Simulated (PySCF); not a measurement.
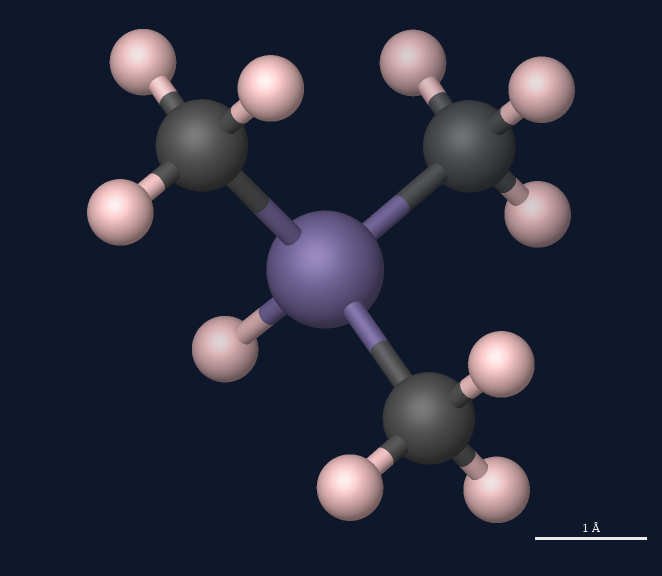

Simulated data, not a measurement (program: PySCF).

Rendered structure (ball-and-stick style). Colours: carbon dark grey, germanium purple, hydrogen pink.

**What is the molecular formula?**

C3H10Ge, 14 atoms: 3 carbon, 10 hydrogen and 1 germanium.

**What is the point group of this geometry?**

C3v.

Run time: the PBE0-D3(BJ)/def2-TZVP geometry optimisation behind this (14 atoms in its input) took 2.1 min (wall time) on one thread of Intel Xeon Platinum 8488C, with a peak memory of 0.99 GiB. The host was shared, so the time is rough.
